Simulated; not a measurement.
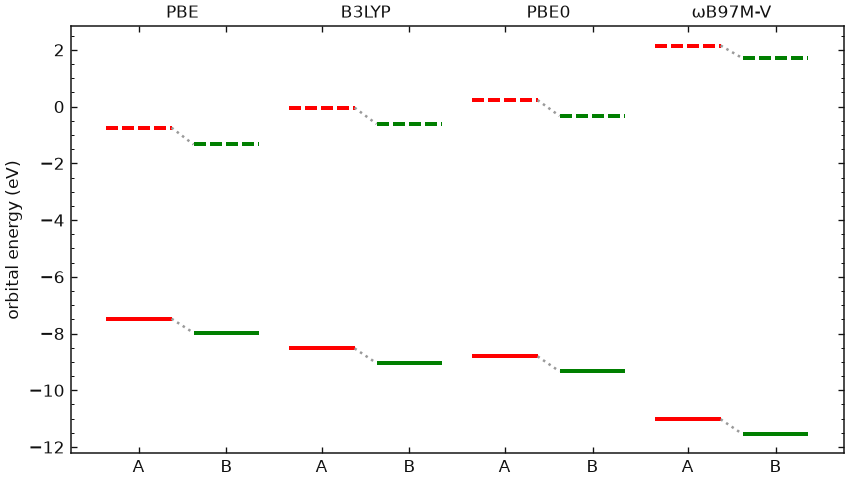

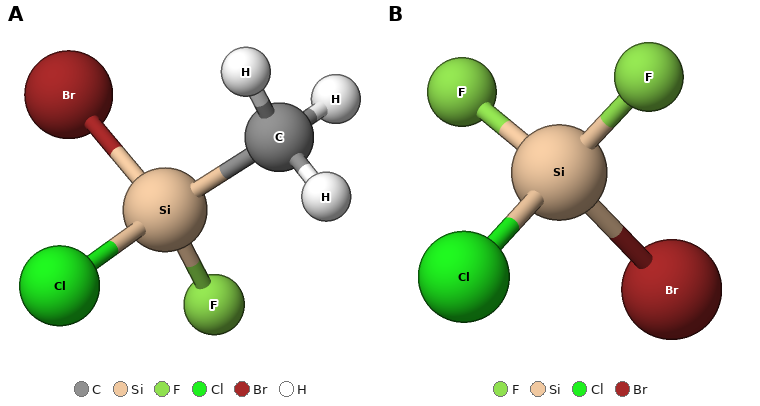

One change: A, CH₃BrClFSi (SMILES C[Si@@](F)(Cl)Br), becomes B, SiBrClF₂ (SMILES F[Si](F)(Cl)Br). CH₃ on Si is replaced by F. HOMO (solid) and LUMO (dashed) computed in def2-TZVPP at PBE0-D4/def2-TZVP geometries, both minima by their frequencies, gas phase. Empty levels above zero depend strongly on the basis.

**What does the change do to HOMO and LUMO?**

PBE: the HOMO falls by 0.50 eV, the LUMO falls by 0.59 eV, and the separation goes from 6.74 to 6.64 eV. B3LYP: the HOMO falls by 0.52 eV, the LUMO falls by 0.57 eV, and the separation goes from 8.49 to 8.43 eV. PBE0: the HOMO falls by 0.53 eV, the LUMO falls by 0.56 eV, and the separation goes from 9.03 to 9.00 eV. ωB97M-V: the HOMO falls by 0.52 eV, the LUMO falls by 0.45 eV, and the separation goes from 13.17 to 13.25 eV.

**Do the functionals agree on the effect?**

They agree on the direction for both levels; the HOMO shift lies between −0.53 and −0.50 eV and the LUMO shift between −0.59 and −0.45 eV, while the separations themselves differ by up to 6.6 eV between functionals.
